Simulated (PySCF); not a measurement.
**PdF4: relaxation and vibrations of the singlet**

Aim: relax PdF4 as a singlet from a hand-made square planar geometry, check by its vibrations whether the end is a minimum, and collect its spectrum and constants.

Method: PBE0, basis Pd def2-SVP with ECP28, F def2-SVP, scalar-relativistic core potentials, no spin–orbit coupling, density fitting; program: PySCF 2.14.0.

## 1. Where the work starts

5 atoms, charge 0, spin multiplicity 1.

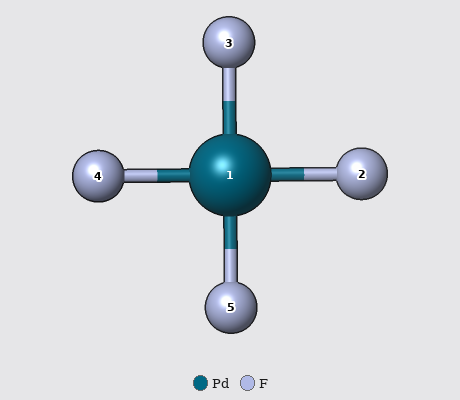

The starting geometry (palladium blue, fluorine light blue); atoms are numbered from 1 in the order of the file.

```xyz
5
charge 0 multiplicity 1
Pd    0.0000    0.0000    0.0000
F     1.8400    0.0000    0.0000
F     0.0000    1.8400    0.0000
F    -1.8400    0.0000    0.0000
F     0.0000   -1.8400    0.0000
```

## 2. Square planar start, singlet: relaxation

The steps below are one call of a driver around PySCF. For each, scf.py gives the equivalent set-up of the SCF; relaxations use the driver's own optimiser. Before each start the driver seeks the lowest SCF state from one or more starting densities and follows internal instabilities, so scf.py alone need not reach the same state.

The program finds D4h symmetry in the start, which this walk keeps.

The input, scf.py:

```python
from pyscf import gto, scf, dft
mol = gto.M(atom='''
Pd    -0.000000     0.000000     0.000000
F      1.840000    -0.000000    -0.000000
F      0.000000     1.840000    -0.000000
F     -1.840000     0.000000     0.000000
F     -0.000000    -1.840000     0.000000''',
    basis={'Pd': 'def2-SVP', 'F': 'def2-SVP'},
    ecp={'Pd': 'def2-SVP'},
    charge=0, spin=0)
mf = dft.RKS(mol, xc='PBE0')
mf.grids.atom_grid = (50, 194)
aux = {'Pd': 'def2-universal-JKFIT', 'F': 'def2-universal-JKFIT'}
mf = mf.density_fit(auxbasis=aux)
mf.kernel()
```

Steps of the walk:

| step | energy (Eh) | change (kJ/mol) | largest symmetric gradient (Eh/bohr) |
| --- | --- | --- | --- |
| 0 | -526.357907 | 0.00 | 0.00324 |
| 1 | -526.357978 | -0.19 | 0.00035 |
| 2 | -526.357979 | -0.19 | 0.00001 |

The walk took 3.1 s on 4 threads, shared host.

Positions (Å) and forces (eV/Å) along the way:

```
step 0
Pd   0.000   0.000   0.000   0.000   0.000   0.000
F    1.840   0.000   0.000  -0.167   0.000   0.000
F    0.000   1.840   0.000   0.000  -0.167   0.000
F   -1.840   0.000   0.000   0.167   0.000   0.000
F    0.000  -1.840   0.000   0.000   0.167   0.000
step 1
Pd   0.000   0.000   0.000   0.000   0.000   0.000
F    1.833   0.000   0.000   0.018   0.000   0.000
F    0.000   1.833   0.000   0.000   0.018   0.000
F   -1.833   0.000   0.000  -0.018   0.000   0.000
F    0.000  -1.833   0.000   0.000  -0.018   0.000
step 2
Pd   0.000   0.000   0.000   0.000   0.000   0.000
F    1.834   0.000   0.000  -0.001   0.000   0.000
F    0.000   1.834   0.000   0.000   0.000   0.000
F   -1.834   0.000   0.000   0.001   0.000   0.000
F    0.000  -1.834   0.000   0.000   0.000   0.000
```

End point (D4h, 2 steps, 0.2 kJ/mol gained): Pd–F 1.834 Å (×4); F–Pd–F 90.0° (×4), F–Pd–F 180.0° (×2).

## 3. Vibrations and properties at this point

On the finer grid the gradient is checked again; gradients at displacements of ±0.01 bohr then give force constants and infrared intensities.

scf.py: that of step 2 with these lines changed.

```diff
@@ -3,5 +3,5 @@
-Pd    -0.000000     0.000000     0.000000
-F      1.840000    -0.000000    -0.000000
-F      0.000000     1.840000    -0.000000
-F     -1.840000     0.000000     0.000000
-F     -0.000000    -1.840000     0.000000''',
+Pd    -0.000000    -0.000000    -0.000000
+F      1.834414     0.000000     0.000000
+F     -0.000000     1.834414    -0.000000
+F     -1.834414    -0.000000    -0.000000
+F      0.000000    -1.834414     0.000000''',
@@ -12 +12 @@
-mf.grids.atom_grid = (50, 194)
+mf.grids.atom_grid = (75, 302)
```

This SCF starts from the last density.

Log of the central SCF (cycles and frontier levels):

```text
init E= -526.357639129066
  HOMO = -0.401862591841247  LUMO = -0.324933831238372  gap/eV = 2.09334
cycle= 1 E= -526.357639129008  delta_E= 5.8e-11  |g|= 1.78e-05  |ddm|= 1.68e-05
  HOMO = -0.401859405925102  LUMO = -0.324930825210604  gap/eV = 2.09333
cycle= 2 E= -526.357639128418  delta_E= 5.91e-10  |g|= 5.68e-05  |ddm|= 5.3e-05
  HOMO = -0.401861942065351  LUMO = -0.324932909664621  gap/eV = 2.09335
cycle= 3 E= -526.357639129075  delta_E= -6.57e-10  |g|= 2.89e-06  |ddm|= 4.07e-05
  HOMO = -0.401862090690087  LUMO = -0.324932986218329  gap/eV = 2.09335
cycle= 4 E= -526.357639129075  delta_E= -3.41e-13  |g|= 2.96e-07  |ddm|= 2.46e-06
  HOMO = -0.40186215208579  LUMO = -0.324933063930651  gap/eV = 2.09335
Extra cycle  E= -526.357639129073  delta_E= 2.5e-12  |g|= 7.43e-07  |ddm|= 8.28e-07
converged SCF energy = -526.357639129073
```

The whole step took 12 s.

Geometry: D4h; Pd–F 1.834 Å (×4); F–Pd–F 90.0° (×4), F–Pd–F 180.0° (×2).

Modes, for the most abundant isotopes:

```tsv
symmetry	ω (cm⁻¹)	IR (km/mol)	type
b2u	173	0.0	bend
eu	183	45.7	bend
b2g	198	0.0	bend
a2u	281	14.1	bend
b1g	563	0.0	stretch
a1g	629	0.0	stretch
eu	695	198	stretch
```

All wavenumbers are real: a minimum.

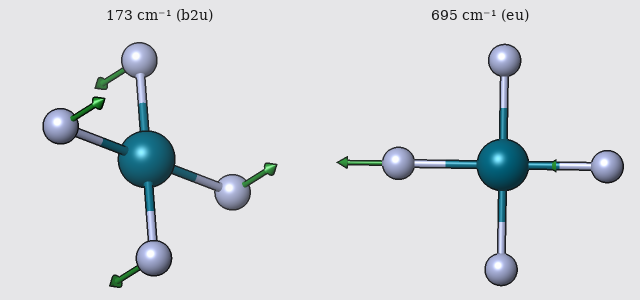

Displacements of 2 of the modes, as arrows (one member where a mode is degenerate).

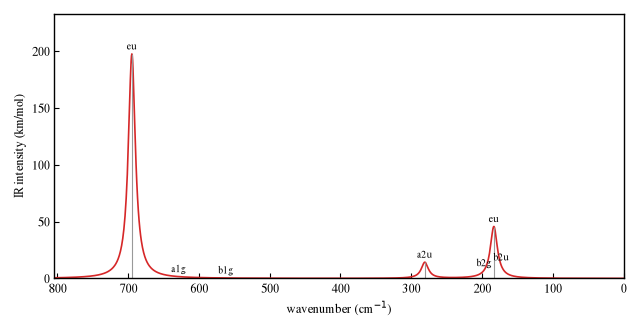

The harmonic infrared spectrum (widths in cm⁻¹). Lines are broadened to a width of 12 cm⁻¹ (Lorentzian).

Constants and moments:

- Dipole moment: 0.00 D
- Highest occupied level: -10.94 eV
- Lowest empty level: -8.84 eV
- Rotational constants: 0.1318, 0.1318, 0.06592 cm⁻¹
- Zero-point energy: 21.5 kJ/mol
- Principal polarisabilities: 16.2, 47.2, 47.2 bohr³
- Atomisation energy without zero-point energy: 883 kJ/mol
- Principal traceless quadrupole moments about the centre of mass: -3.09, -3.09, 6.18 D Å
- Entropy at 298.15 K and 1 bar: 319.5 J/(mol K)
- Heat capacity Cp at 298.15 K: 87.3 J/(mol K)
- Enthalpy at 298.15 K above 0 K: 18.70 kJ/mol
- Rotational symmetry number: 8

Charges (e) and bond orders:

```json
{"atom": "Pd1", "Mulliken": "1.08", "Löwdin": "0.31", "polar tensor": "1.79", "Mayer order to Pd1": "–"}
{"atom": "F2,3,4,5", "Mulliken": "-0.27", "Löwdin": "-0.08", "polar tensor": "-0.45", "Mayer order to Pd1": "0.90"}
```

Outer orbital energies (eV). occupied: -13.23, -12.67, -12.48, -12.48, -12.02, -11.17, -10.94, -10.94; empty: -8.84, -5.09, -0.02, 0.37.

Mulliken populations on Pd1 (outside its core potential): s 2.41, p 6.44, d 8.05, f 0.02.

## 4. Would spin polarisation lower it?

At the lowest minimum the closed shell is tested against spin polarisation, on the (50, 194) grid. It is unstable: an open-shell solution lies lower. That solution was not followed to a minimum here.

## 5. Summary of results

| quantity | value |
| --- | --- |
| minimum | singlet, D4h (closed shell, unstable towards spin polarisation) |
| geometry | Pd–F 1.834 Å (×4); F–Pd–F 90.0° (×4), F–Pd–F 180.0° (×2) |
| wavenumbers (cm⁻¹) | 173 (b2u), 183 (eu), 198 (b2g), 281 (a2u), 563 (b1g), 629 (a1g), 695 (eu) |
| dipole moment | 0.00 D |
| highest occupied, lowest empty level | -10.94, -8.84 eV |
| polar-tensor charge of Pd1 | +1.79 e |
| zero-point energy | 21.5 kJ/mol |

**Reading.** The molecule stays D4h, as typed, and the end point is a minimum. The strongest infrared band lies at 695 cm⁻¹ (eu, stretch). Pd1 has a polar-tensor charge of +1.8 e (a dipole derivative, not a static charge), yet symmetry cancels the bond dipoles. Other starts or spin states, not run here, may lie lower. The closed shell proved unstable towards spin polarisation, so a lower open-shell solution exists.

The search up to here took 21 s.
